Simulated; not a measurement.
# Carriers in AlN (2H polytype, cell built by hand)

Wanted: the gap, valleys, effective masses and constant-relaxation-time transport of AlN (2H polytype, cell built by hand).

Calculated with an electronic-structure code; DFT r2SCAN, scalar-relativistic, plane waves, PAW; PAW set soft_1.

## Step 1: Starting point

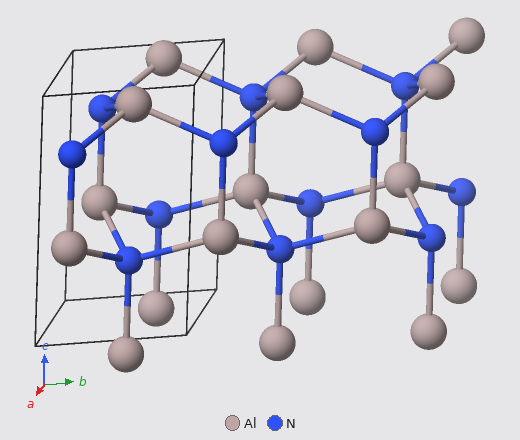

Start, viewed slightly off an axis; aluminium light grey, nitrogen blue. 2×3×1 cells are drawn. Some periodic images of atoms are drawn too.

## Step 2: A first look on a coarse mesh

A coarse mesh with broad smearing shows cheaply whether there is a gap and how far the cell is from rest. The later settings follow from it.

input.yaml reads:

```yaml
crystal:
  lattice:
    - [3.112, 0.0, 0.0]
    - [-1.556, 2.695071, 0.0]
    - [0.0, 0.0, 5.081875]
  atoms:
    - { symbol: Al, position: [0.333333, 0.666667, 0.0] }
    - { symbol: Al, position: [0.666667, 0.333333, 0.5] }
    - { symbol: "N", position: [0.333333, 0.666667, 0.375] }
    - { symbol: "N", position: [0.666667, 0.333333, 0.875] }
kpoints:
  mp_grid: { grid: [6, 6, 4] }
hamiltonian:
  xc: r2scan
  pseudopotentials: { kind: paw, paw: { folder: soft_1 } }
scf:
  occupations: { method: gaussian, width: 0.1 }
output:
  forces: true
  stress: true
  eigenvalues: true
basis:
  ecutwfc: 600.0
```

Started as:

```sh
$ dft run input.yaml --threads 4 --pin off --max-ram 9216MiB --backend cpu --events-out ev --progress --plain --runs-dir out
```

Numbers of over 12 decimals in the logs are rounded to 6 here.

What it wrote:

```text
Warning: the atoms were moved onto the symmetric positions of the space group found under crystal.symmetry.tolerance 1.0e-5 (fractional; no operation is sought that the atoms, as they stand in a round, miss by more than twice it, and no atom is moved by as much as it), and the run uses the moved positions. Before a round's move an operation carried an atom to 3.11e-6 Å from where it should land, the largest such dist [...]
Engine: dft, x86_64-unknown-linux-gnu
Pseudopotentials: kind: paw
Pseudopotential: Al, paw, valence charge 3, recommended cutoff 500 eV (meta_gga), soft_1/Al.paw
Pseudopotential: N, paw, valence charge 5, recommended cutoff 500 eV (meta_gga), soft_1/N.paw
Functional definition: r2SCAN
  parameter k0 = 0.174
  parameter k1 = 0.065
  parameter a1 = 4.9479
  exchange = r2scan_x(k0 = k0, k1 = k1, a1 = a1)
  correlation = r2scan_c
Crystal: 4 atoms, lattice volume = 42.622 Å³
Basis set: ecut = 600 eV, 1389 PW (Γ), exchange–correlation on 100×100×180 points (64 copies of the dense FFT grid, shifted against one another)
Bands: 12, of which v1, the nominal top of the filled ones, is band 8 counted from 1 (7 counted from 0)
Symmetry: 12 space group operations
Space group: P63mc (ITA 186), of the structure as read, at distance tolerance 3.5e-5 Å
k-points: 21 of 144 (time reversal used)
Non-local potential: Al, projectors of the file, l = 0: 2, l = 1: 2, l = 2: 1
Non-local potential: N, projectors of the file, l = 0: 2, l = 1: 2, l = 2: 1
PAW form: soft (Blöchl's): semilocal exchange-correlation on the pseudo side does not see the compensation charge
PAW frozen core: Al, regenerated for the run's functional (the file was generated under x = pbe(κ = 0.804, μ = 0.219515), c = pbe(β = 0.066725))
PAW frozen core: N, regenerated for the run's functional (the file was generated under x = pbe(κ = 0.804, μ = 0.219515), c = pbe(β = 0.066725))
PAW one-centre angular grid: Al, 302 points (default); XC on 160 Gauss nodes
PAW one-centre angular grid: N, 302 points (default); XC on 160 Gauss nodes
Initial density: superposition of atomic densities (chi_scale 0.1, normalization cell, long waves kept (reshape's long-wave potential 0.00 eV rms))
Initial wavefunctions: pseudopotential atomic-orbital guess
Functional: x = r2scan, c = r2scan; τ floored in thin density (d = 2e-4 eV/Å³)
SCF iter   1: F=—  HF=-1858.937049 eV  |F-HF|=—  |Δ(HF+E_count)|=         —  Δρ=1.31e-1  dr2=9.16e0  dr2_τ=1.04e0  ethr=3.10e-3  ⟨swp⟩=5.5  Hψ=1556  notcnv=0
preconditioner: auto → none  [insulator: Δε(μ)=5.562 eV  Ē_g=14.992 eV  σ=0.100 eV  W_gap=1.00  n_scr=2 (ndim 8)  ℏωp=22.8 eV  f_vac=0.000  D(μ)=0.00/eV (n_scr^D=0)  ε∞_Penn≈3.3]
SCF iter   2: F=—  HF=-1857.003873 eV  |F-HF|=—  |Δ(HF+E_count)|=    1.93e0  Δρ=6.49e-2  dr2=9.05e-1  dr2_τ=4.06e-1  ethr=3.10e-3  ⟨swp⟩=3.3  Hψ=822  notcnv=0
SCF iter   3: F=—  HF=-1856.938430 eV  |F-HF|=—  |Δ(HF+E_count)|=   6.54e-2  Δρ=2.37e-2  dr2=1.29e-1  dr2_τ=7.21e-3  ethr=3.10e-3  ⟨swp⟩=2.4  Hψ=585  notcnv=0
SCF iter   4: F=—  HF=-1856.946957 eV  |F-HF|=—  |Δ(HF+E_count)|=   8.53e-3  Δρ=1.49e-3  dr2=8.74e-4  dr2_τ=4.42e-5  ethr=8.06e-4  ⟨swp⟩=2.8  Hψ=491  notcnv=0
SCF iter   5: F=—  HF=-1856.946875 eV  |F-HF|=—  |Δ(HF+E_count)|=   8.21e-5  Δρ=3.77e-4  dr2=6.13e-5  dr2_τ=1.74e-6  ethr=5.46e-6  ⟨swp⟩=2.4  Hψ=427  notcnv=0
SCF iter   6: F=—  HF=-1856.946862 eV  |F-HF|=—  |Δ(HF+E_count)|=   1.35e-5  Δρ=1.36e-5  dr2=2.98e-8  dr2_τ=1.26e-8  ethr=6.25e-10  ⟨swp⟩=4.7  Hψ=1594  notcnv=0
SCF iter   7: F=-1856.946862 eV  HF=-1856.946862 eV  |F-HF|=3.00e-9  |Δ(HF+E_count)|=   8.19e-8  Δρ=3.15e-6  dr2=1.33e-9  dr2_τ=3.19e-10  ethr=1.87e-10  ⟨swp⟩=2.0  Hψ=860  notcnv=0
SCF 1 converged in 7 iterations: F = -1856.946862 eV  dr2 = 1.33e-9
  greatest PAW one-centre occupation: 0.795 electrons in one spin orbital (limit 2), on the N atom at site 3 (counted from 0), in its partial waves of l = 0
SCF converged after 7 iterations
Free energy (F): -1856.946862 eV
Harris-Foulkes:  -1856.946862 eV  (|F-HF|=3.00e-9)
Internal energy: -1856.946862 eV  (E = F + TS)
E sigma→0 (E₀):  -1856.946862 eV
Fermi energy:    8.910624 eV
--- Per-component energies (eV) ---
  E_band       = 19.819688
  E_kinetic    = 313.694503
  E_local      = -425.809278  (includes V_loc(G=0)·N_el)
  E_nonlocal   = 86.701322
  E_hartree    = 158.265226
  E_xc         = -192.031308
  E_vxc        = -235.044857  (∫ρ·V_xc dr)
  E_paw        = -1209.613567  (= ΣΔE_a)
  E_vpaw       = -48.823377  (= ΣTr[D̂ρ^β])
  E_aug_tail   = 0.000035  (compensation charges beyond the density's cutoff)
  E_vtau       = 12.571341  (kinetic-family band-sum trace: ∫τ·v_τ [+ j·A + Jᵃ·Aᵃ] dr)
  E_ewald      = -587.974450
  E_core_change = -0.179346  (= ΣΔE_core)
  E_smearing   = -0.000000  (= −TS)
  E_closure    = 0.000000  (closes the sum)
  Σ components = -1856.946862   (vs F -1856.946862, Δ=0.00e0)
--- Forces (eV/Å), atoms counted from 1 ---
  atom   1  Al    -0.00000000    -0.00000000    -0.22674757
  atom   2  Al    -0.00000000     0.00000000    -0.22674757
  atom   3  N      0.00000000    -0.00000000     0.22673635
  atom   4  N      0.00000000     0.00000000     0.22673635
  max |Σ_I F_I| component: 2.24e-5 eV/Å
--- Stress (GPa, compression-positive) ---
       -3.499235       0.000000      -0.000000
        0.000000      -3.499235       0.000000
        0.000000      -0.000000      -7.005072
  P = ⅓ Tr σ = -4.6678 GPa (-46.678 kbar)
--- Band table (eV; the first three rows and the last of 21) ---
  k-point 0: bands = [... 4 lower, 5.9231, 6.4990, 6.5272, 6.5272, 11.2926, 14.1385, 17.8885, 18.7290]
  k-point 1: bands = [... 4 lower, 6.0074, 6.0074, 6.4346, 6.4346, 12.2766, 14.1983, 17.5751, 18.6926]
  k-point 2: bands = [... 4 lower, 6.2168, 6.2168, 6.2168, 6.2168, 13.7065, 13.7065, 17.6811, 17.6811]
  k-point 20: bands = [... 4 lower, 2.8542, 2.8542, 5.7529, 5.7529, 14.6000, 14.6000, 15.1031, 15.1031]
```

Elapsed: 3.2 s, on 4 threads of Intel Xeon at 2.50GHz (Skylake/Cascade Lake), shared host; peak memory 0.45 GiB.

A gap read on the k-mesh alone can miss the band edges.

This step gave:

- free energy: -1856.9469 eV
- pressure: -4.668 GPa
- energy per atom: -464.2367 eV
- volume per atom: 10.66 Å³/atom
- VBM k: 0, 0, 0
- CBM k: 0, 0, 0
- gap on the ground-state mesh: 4.765 eV
- direct gap on the ground-state mesh: 4.765 eV

Force by atom:

| atom | x (eV/Å) | y (eV/Å) | z (eV/Å) | size |
| --- | --- | --- | --- | --- |
| Al1 | 0.000 | 0.000 | -0.227 | 0.227 |
| Al2 | 0.000 | 0.000 | -0.227 | 0.227 |
| N3 | 0.000 | 0.000 | 0.227 | 0.227 |
| N4 | 0.000 | 0.000 | 0.227 | 0.227 |

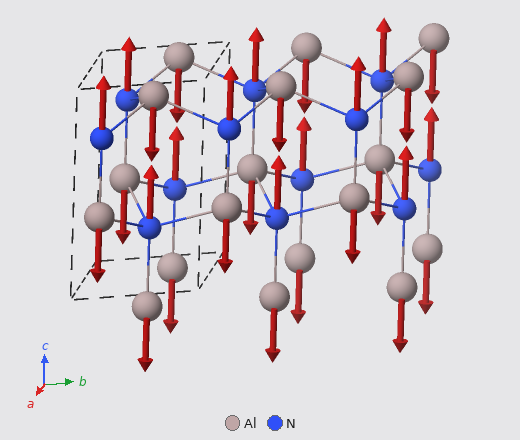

Force as arrows, the longest 0.227 eV/Å. 2×3×1 cells are drawn. Some periodic images of atoms are drawn too.

The cell starts stretched (-4.7 GPa), and the mesh shows a gap of 4.77 eV.

## Step 3: Relaxing the structure

Gaps and masses hang on the geometry, which is therefore relaxed at this level first.

input.yaml, the sections that differ from step 2:

```yaml
kpoints:
  mp_grid: { grid: [9, 9, 4] }
scf:
  occupations: { method: gaussian, width: 0.02 }
output:
  forces: true
  stress: true
  eigenvalues: true
  write_density: true
  write_potential: true
  elf: true
  volumetric_format: npy
relax:
  adjacent_minimum: "off"
  f_tol: 0.005
  max_steps: 80
  cell: { stress_tol: 0.05 }
# crystal, hamiltonian, basis: as in step 2
```

What it wrote:

```text
[...]
Crystal: 4 atoms, lattice volume = 42.622 Å³
Basis set: ecut = 600 eV, 1389 PW (Γ), exchange–correlation on 100×100×180 points (64 copies of the dense FFT grid, shifted against one another)
Bands: 12, of which v1, the nominal top of the filled ones, is band 8 counted from 1 (7 counted from 0)
Symmetry: 12 space group operations
[...]
k-points: 36 of 324 (time reversal used)
[...]
SCF iter   1: F=—  HF=-1858.937577 eV  |F-HF|=—  |Δ(HF+E_count)|=         —  Δρ=1.31e-1  dr2=9.15e0  dr2_τ=1.04e0  ethr=3.10e-3  ⟨swp⟩=6.2  Hψ=2803  notcnv=0
[...]
SCF iter   7: F=-1856.948074 eV  HF=-1856.948074 eV  |F-HF|=3.23e-9  |Δ(HF+E_count)|=   7.70e-8  Δρ=3.04e-6  dr2=1.38e-9  dr2_τ=3.04e-10  ethr=2.64e-10  ⟨swp⟩=5.0  Hψ=2285  notcnv=0
SCF 1 converged in 7 iterations: F = -1856.948074 eV  dr2 = 1.38e-9
[...]
relax step   1: F+E_penalty+E_count = -1856.94807368 eV  Δ(F+E_penalty+E_count) = +0.000e0 eV  max|allowed force component| = 2.257e-1 eV/Å  Δτ_max = 0.0000 Å  P = -4.665 GPa  Ω = 42.622 Å³  (7 SCF iters, dr2 threshold 1.00e-7 eV, accepted)
Crystal: 4 atoms, lattice volume = 42.103 Å³
Basis set: ecut = 600 eV, 1387 PW (Γ), exchange–correlation on 100×100×180 points (64 copies of the dense FFT grid, shifted against one another)
[...]
iter 1 solved again at ethr=2.70e-5 eV; its pass at ethr=3.10e-3 eV (dr2=4.32e-3 eV) is discarded
[...]
SCF iter   6: F=-1856.970570 eV  HF=-1856.970570 eV  |F-HF|=2.47e-9  |Δ(HF+E_count)|=   3.04e-7  Δρ=6.16e-6  dr2=1.59e-8  dr2_τ=3.45e-10  ethr=2.50e-9  ⟨swp⟩=9.0  Hψ=3201  notcnv=0
SCF 2 converged in 6 iterations: F = -1856.970570 eV  dr2 = 1.59e-8
relax step   2: F+E_penalty+E_count = -1856.97057033 eV  Δ(F+E_penalty+E_count) = -2.250e-2 eV  max|allowed force component| = 1.455e-1 eV/Å  Δτ_max = 0.0100 Å  P = -2.387 GPa  Ω = 42.103 Å³  energy of the carried Pulay correction = +1.314e-4 eV  (6 SCF iters, dr2 threshold 4.00e-7 eV, accepted)
Crystal: 4 atoms, lattice volume = 41.570 Å³
[...]
SCF iter   5: F=-1856.975969 eV  HF=-1856.975969 eV  |F-HF|=9.80e-9  |Δ(HF+E_count)|=   5.67e-8  Δρ=1.19e-5  dr2=4.03e-8  dr2_τ=2.23e-9  ethr=2.50e-9  ⟨swp⟩=9.0  Hψ=3215  notcnv=0
SCF 3 converged in 5 iterations: F = -1856.975969 eV  dr2 = 4.03e-8
[...]
relax step   3: F+E_penalty+E_count = -1856.97596863 eV  Δ(F+E_penalty+E_count) = -5.398e-3 eV  max|allowed force component| = 5.541e-2 eV/Å  Δτ_max = 0.0046 Å  P = +0.196 GPa  Ω = 41.570 Å³  energy of the carried Pulay correction = +2.680e-4 eV  (5 SCF iters, dr2 threshold 4.00e-7 eV, accepted)
[...]
relax step   4: F+E_penalty+E_count = -1856.97617743 eV  Δ(F+E_penalty+E_count) = -2.088e-4 eV  max|allowed force component| = 2.145e-2 eV/Å  Δτ_max = 0.0014 Å  P = +0.088 GPa  Ω = 41.588 Å³  energy of the carried Pulay correction = +2.633e-4 eV  (4 SCF iters, dr2 threshold 4.00e-7 eV, accepted)
[...]
relax step   5: F+E_penalty+E_count = -1856.97621300 eV  Δ(F+E_penalty+E_count) = -3.557e-5 eV  max|allowed force component| = 3.688e-4 eV/Å  Δτ_max = 0.0008 Å  P = +0.003 GPa  Ω = 41.604 Å³  energy of the carried Pulay correction = +2.592e-4 eV  (4 SCF iters, dr2 threshold 1.40e-7 eV, accepted)
Basis set: ecut = 600 eV, 1387 PW (Γ), exchange–correlation on 100×100×160 points (64 copies of the dense FFT grid, shifted against one another)
[...]
SCF iter   5: F=-1856.975961 eV  HF=-1856.975961 eV  |F-HF|=1.82e-12  |Δ(HF+E_count)|=  1.49e-10  Δρ=9.56e-8  dr2=1.37e-12  dr2_τ=4.66e-13  ethr=1.00e-12  ⟨swp⟩=5.2  Hψ=1799  notcnv=0
SCF 6 converged in 5 iterations: F = -1856.975961 eV  dr2 = 1.37e-12
relax step   6: F+E_penalty+E_count = -1856.97596145 eV  Δ(F+E_penalty+E_count) = +2.515e-4 eV  max|allowed force component| = 5.022e-4 eV/Å  Δτ_max = 0.0000 Å  P = +0.001 GPa  Ω = 41.604 Å³  stress off target by 2.29e-3 GPa  SCF on the basis re-selected at this cell (its energy is not comparable with the rows above)  (5 SCF iters)
basis re-selected at this cell: Δ(F+E_penalty+E_count) = +2.515e-4 eV, ΔP = -0.002 GPa vs the last step (what re-selecting the basis moved, of the pressure what is left beyond the Pulay correction that the steps carried, after the strain that the cell walked since its last selection, with what the two solves' SCF thresholds leave and, on support functions, any second-order correction that the steps lacked; it is no measure of the basis error at this ecutwfc). The dense FFT grid was sized anew with the basis: this SCF ran on 25×25×40 points, the steps before it on 25×25×45, so part of this shift can come from that change (see relax.cell in the input reference). [rest of the remark cut]
SCF converged after 5 iterations
Free energy (F): -1856.975961 eV
[...]
Internal energy: -1856.975961 eV  (E = F + TS)
E sigma→0 (E₀):  -1856.975961 eV
Fermi energy:    9.360380 eV
[...]
--- Forces (eV/Å), atoms counted from 1 ---
  atom   1  Al    -0.00000000    -0.00000000    -0.00051209
  atom   2  Al     0.00000000     0.00000000    -0.00051209
  atom   3  N     -0.00000000     0.00000000     0.00049235
  atom   4  N      0.00000000     0.00000000     0.00049235
  max |Σ_I F_I| component: 3.95e-5 eV/Å
--- Stress (GPa, compression-positive) ---
        0.002288      -0.000000      -0.000000
       -0.000000       0.002288       0.000000
       -0.000000       0.000000      -0.000610
  P = ⅓ Tr σ = 0.0013 GPa (0.013 kbar)
--- Band table (eV; the first three rows and the last of 36) ---
  k-point 0: bands = [... 4 lower, 6.0380, 6.6997, 6.6997, 6.9235, 11.7973, 14.4470, 18.5271, 18.9683]
  k-point 1: bands = [... 4 lower, 6.1301, 6.1301, 6.5980, 6.5980, 12.7704, 14.5457, 18.1778, 18.9250]
  k-point 2: bands = [... 4 lower, 6.3592, 6.3592, 6.3592, 6.3592, 14.1515, 14.1515, 18.2402, 18.2402]
  k-point 35: bands = [... 4 lower, 3.0020, 3.0020, 6.1104, 6.1104, 15.0696, 15.0696, 15.5608, 15.5608]
--- Relaxed structure (5 steps of the walk, 5 accepted, 1 SCFs on fresh bases) ---
  F+E_penalty+E_count = -1856.97596145 eV   max|allowed force component| = 5.022e-4 eV/Å   (the final SCF, on the basis selected at the relaxed cell)
  cell:  # Å, volume = 41.6036 Å³
    - [3.106465, 0.0, 0]
    - [-1.553233, 2.690278, 0]
    - [0, 0, 4.978144]
  atoms:
    - { symbol: Al, position: [0.333333, 0.666667, -0.00330693] }
    - { symbol: Al, position: [0.666667, 0.333333, 0.496693] }
    - { symbol: N, position: [0.333333, 0.666667, 0.378307] }
    - { symbol: N, position: [0.666667, 0.333333, 0.878307] }
```

Elapsed: 23 s, on 4 threads; peak memory 0.51 GiB; 78 s of CPU time.

Relaxation path:

| step | energy less that of the first step (eV) | largest force component (eV/Å) | pressure (GPa) | volume (Å³) |
| --- | --- | --- | --- | --- |
| 1 | 0.0000 | 0.2257 | -4.66 | 42.62 |
| 2 | -0.0225 | 0.1455 | -2.39 | 42.10 |
| 3 | -0.0279 | 0.0554 | 0.20 | 41.57 |
| 4 | -0.0281 | 0.0214 | 0.09 | 41.59 |
| 5 | -0.0281 | 0.0004 | 0.00 | 41.60 |
| 6* | -0.0279 | 0.0005 | 0.00 | 41.60 |

Relaxation steps marked * repeat the geometry before them on a plane-wave basis chosen anew for their cell, so energy and pressure can jump there.

The run keeps the 12 symmetry operations that it works with, so distortions that break them were not tested.

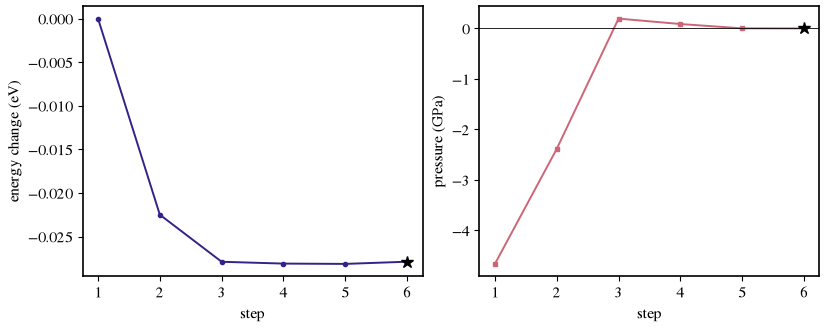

Energy and pressure along the relaxation. Stars mark steps on a basis chosen anew.

| conventional cell, symmetrised | before | after | change |
| --- | --- | --- | --- |
| a (Å) | 3.112 | 3.106 | -0.2 % |
| b (Å) | 3.112 | 3.106 | -0.2 % |
| c (Å) | 5.082 | 4.978 | -2.0 % |
| volume (Å³/atom) | 10.66 | 10.40 | -2.4 % |

The atoms that moved most (Å, as changes of fractional coordinates times the final cell):

| atom | dx | dy | dz | length |
| --- | --- | --- | --- | --- |
| Al1 | 0.000 | 0.000 | -0.016 | 0.016 |
| N3 | 0.000 | 0.000 | 0.016 | 0.016 |
| N4 | 0.000 | 0.000 | 0.016 | 0.016 |
| Al2 | 0.000 | 0.000 | -0.016 | 0.016 |

Final coordinates:

```xyz
4
Lattice="3.1065 0.0000 0.0000 -1.5532 2.6903 0.0000 0.0000 0.0000 4.9781" Properties=species:S:1:pos:R:3 pbc="T T T"
Al    0.0000    1.7935   -0.0165
Al    1.5532    0.8968    2.4726
N     0.0000    1.7935    1.8833
N     1.5532    0.8968    4.3723
```

Numbers from this step:

| Property | Result |
| --- | --- |
| free energy | -1856.9760 eV |
| pressure | 0.001322 GPa |
| energy per atom | -464.2440 eV |
| volume per atom | 10.40 Å³/atom |
| gap on the ground-state mesh | 4.874 eV |
| direct gap on the ground-state mesh | 4.874 eV |

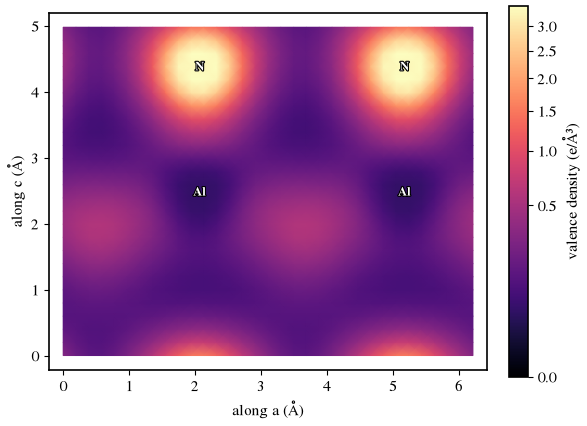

Valence density in the ac plane at fractional y = 0.333, with atoms of Al and N within 0.2 Å of it. It is the smooth field of the valence electrons, not physical close to the nuclei. The colour scale is stretched toward low values.

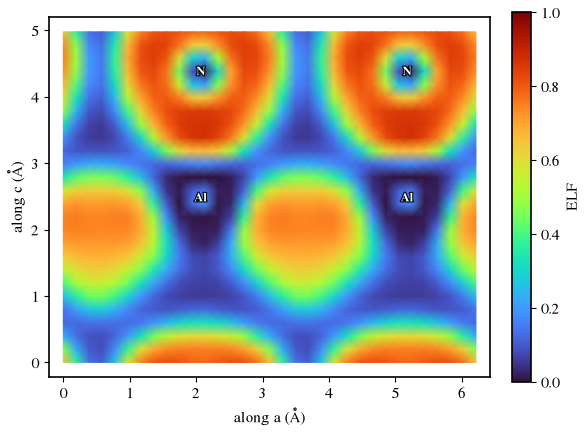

ELF in the ac plane at fractional y = 0.333, with atoms of Al and N within 0.2 Å of it. It is the smooth field of the valence electrons, not physical close to the nuclei.

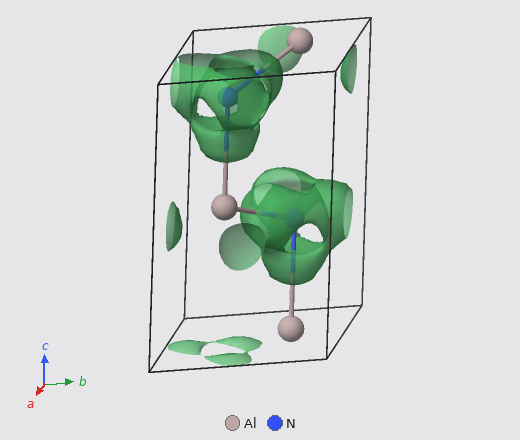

Surface of ELF = 0.81.

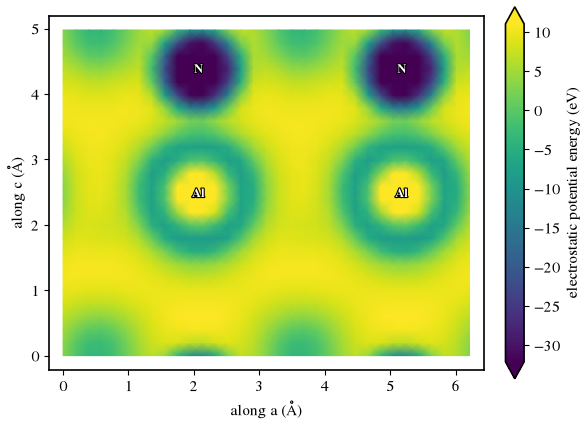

Electrostatic potential energy in the ac plane at fractional y = 0.333, with atoms of Al and N within 0.2 Å of it. With pseudopotentials it is smooth inside the atoms' cores, unlike the true potential.

The cell shrank by 2.4 % in volume. First to last step the energy falls by 0.028 eV, across changes of basis; the largest move, 0.016 Å, is that of Al1 and 3 other atoms alike.

(Continued in part 2 of 3.)

[Launcher and loader lines and one remark on files are left out of these logs.]

[Logs are printed without paths, hosts, clocks, repeated set-up lines and the standing remarks that a program may print on its own settings, such as how far it seeks lower states.]

[Hosts, paths, dates, database ids (printed as entryN), source tags and the programs' standing remarks are cut or masked in the printed files.]
